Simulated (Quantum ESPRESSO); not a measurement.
# The band structure of black phosphorene, 1 layer

Black phosphorene, 1 layer; a = 4.621 Å and b = 3.301 Å in the plane. These bands were calculated in Quantum ESPRESSO with the PBE functional. Dots are the computed points. Zero is the top of the valence band.

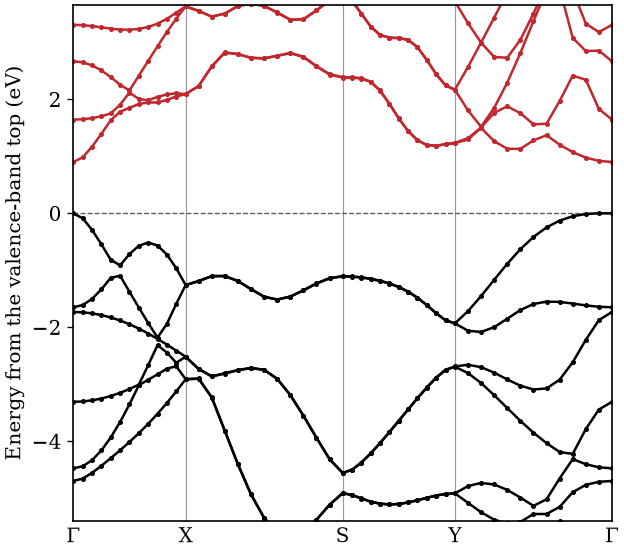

**Where on the path is the highest filled state?** At Γ.

**Where does the lowest empty state lie?** At Γ.

**Is the gap on this path direct, and how large is it?** Direct, 0.90 eV.

PBE as a rule gives too small a gap, so the measured one is probably larger.

Wall times in the study that this comes from, which may hold more runs than are used here (Quantum ESPRESSO's pw.x, PBE, P, 4 atoms, cutoff 40 Ry), all on 4 MPI ranks of Intel Xeon at 2.70GHz, shared host:

| run | k-mesh | wall time |
| --- | --- | --- |
| SCF | 8×10×1 | 27 s |
| bands at fixed density | – | 44 s |

Each time is that of one step. Some steps read the files of earlier runs, which need not all be listed here.

[This study's Quantum ESPRESSO runs used version 7.5.]
